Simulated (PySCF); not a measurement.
NMR shielding calculation, with input and output: C₅H₃F₃O

The run: NMR shielding calculation of C₅H₃F₃O. Method and program: GIAO BLYP/pcSseg-1 NMR shielding, non-relativistic, gas phase (PySCF 2.14.0).

Some settings of this run were made unusual or wrong on purpose. The geometry comes from this level: GFN2-xTB. Figures and captions count atoms from 1; the log counts them from 0 in places.

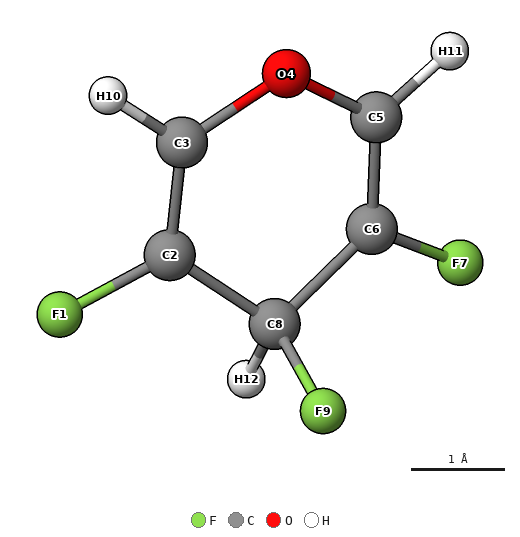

Figure 1. The structure as given in the input (ball-and-stick view, seen at a tilt; atoms are numbered from 1 in the order of the input). Bond lengths as drawn: C–C 1.33 to 1.50 Å, C–F 1.35 to 1.40 Å, C–H 1.08 to 1.10 Å and C–O 1.35 Å.

Input file
```
{"job": {"kind": "nmr", "xc": "BLYP", "basis": "pcSseg-1", "pop": false, "grid": 0, "scf": {"level_shift": 2.0, "max_cycle": 93}}, "charge": 0, "multiplicity": 1}
F     -2.456121     0.699549     0.044159
C     -1.216481     0.185905    -0.058290
C     -1.050000    -1.118174    -0.280649
O      0.158473    -1.721303    -0.297635
C      1.217634    -0.970402     0.074762
C      1.142455     0.339813     0.310042
F      2.217372     1.004517     0.772166
C     -0.081383     1.155297     0.037169
F      0.066706     1.823413    -1.188955
H     -1.869385    -1.806131    -0.418206
H      2.120119    -1.546089     0.207950
H     -0.248191     1.952918     0.771460
```

The first line tells a small driver script what to run in PySCF; the rest is the geometry in Å.

Launch command:
```bash
OMP_NUM_THREADS=1 python <driver script> task.json out
```

Log
```
final grid: 11640 points
cycle   1  E = -566.0844818482  dE =  2.022e+00  |g| = 1.702e+00  |ddm| = 3.121e+00
cycle   2  E = -566.6322063702  dE = -5.477e-01  |g| = 5.967e-01  |ddm| = 7.403e-01
cycle   3  E = -566.7103171709  dE = -7.811e-02  |g| = 3.130e-01  |ddm| = 3.331e-01
cycle   4  E = -566.7355715872  dE = -2.525e-02  |g| = 2.191e-01  |ddm| = 2.141e-01
cycle   5  E = -566.7477765842  dE = -1.220e-02  |g| = 1.624e-01  |ddm| = 1.435e-01
cycle   6  E = -566.7542782587  dE = -6.502e-03  |g| = 1.223e-01  |ddm| = 1.023e-01
cycle   7  E = -566.7578913610  dE = -3.613e-03  |g| = 9.263e-02  |ddm| = 7.600e-02
cycle   8  E = -566.7598876754  dE = -1.996e-03  |g| = 7.350e-02  |ddm| = 5.750e-02
cycle   9  E = -566.7610937502  dE = -1.206e-03  |g| = 5.896e-02  |ddm| = 4.491e-02
cycle  10  E = -566.7618398330  dE = -7.461e-04  |g| = 4.748e-02  |ddm| = 3.612e-02
[... 52 cycles left out ...]
cycle  63  E = -566.7632912622  dE = -1.090e-09  |g| = 7.231e-05  |ddm| = 2.634e-05
cycle  64  E = -566.7632912631  dE = -8.959e-10  |g| = 6.557e-05  |ddm| = 2.383e-05
cycle  65  E = -566.7632912638  dE = -7.360e-10  |g| = 5.944e-05  |ddm| = 2.161e-05
cycle  66  E = -566.7632912644  dE = -5.982e-10  |g| = 5.377e-05  |ddm| = 1.951e-05
cycle  67  E = -566.7632912649  dE = -4.939e-10  |g| = 4.868e-05  |ddm| = 1.765e-05
cycle  68  E = -566.7632912653  dE = -4.065e-10  |g| = 4.401e-05  |ddm| = 1.601e-05
cycle  69  E = -566.7632912657  dE = -3.356e-10  |g| = 3.976e-05  |ddm| = 1.452e-05
cycle  70  E = -566.7632912659  dE = -2.738e-10  |g| = 3.594e-05  |ddm| = 1.307e-05
cycle  71  E = -566.7632912662  dE = -2.194e-10  |g| = 3.264e-05  |ddm| = 1.189e-05
cycle  72  E = -566.7632912663  dE = -1.887e-10  |g| = 2.967e-05  |ddm| = 1.086e-05
level shift removed, Fock matrix diagonalised once more
converged SCF energy = -566.7632912663

GIAO shielding tensors (ppm)
atom      isotropic    diamagn.    paramagn.     s11        s22        s33       span
  0 F      312.897     473.650    -160.753    248.866    312.952    376.874    128.008
  1 C       17.415     255.557    -238.142    -52.328     34.366     70.208    122.536
  2 C       40.135     252.913    -212.779    -34.405     49.688    105.121    139.527
  3 O      158.543     396.032    -237.489     79.703     82.377    313.550    233.847
  4 C       40.350     253.016    -212.666    -34.281     50.074    105.257    139.537
  5 C       17.208     255.483    -238.274    -52.619     34.127     70.118    122.737
  6 F      312.391     473.697    -161.306    248.126    312.592    376.456    128.330
  7 C       88.910     242.842    -153.932     58.659     73.406    134.665     76.006
  8 F      289.368     473.654    -184.286    221.487    261.184    385.433    163.946
  9 H       24.447      29.204      -4.757     21.622     24.685     27.036      5.414
 10 H       24.445      29.198      -4.753     21.623     24.693     27.020      5.398
 11 H       25.233      28.165      -2.932     23.598     24.744     27.358      3.760
```

Outcome

| quantity | value |
| --- | --- |
| outcome | converged |
| total energy | −566.763291 hartree |
| HOMO | −5.93 eV |
| LUMO | −1.07 eV |
| dipole moment | 2.21 D |
| isotropic shielding, F | 289.4 to 312.9 ppm |
| isotropic shielding, C | 17.2 to 88.9 ppm |
| isotropic shielding, O | 158.5 ppm |
| isotropic shielding, H | 24.4 to 25.2 ppm |
| hardware | 1 CPU thread, shared host |
| wall time | 59 s |
| peak memory | 0.62 GiB |

Some settings of this run were drawn to be unusual or wrong; see grid = 0. It converged; results that depend on the unusual settings are not reference values.

Hardware used: one thread of Intel Xeon Platinum 8488C. The machine was shared with other jobs.
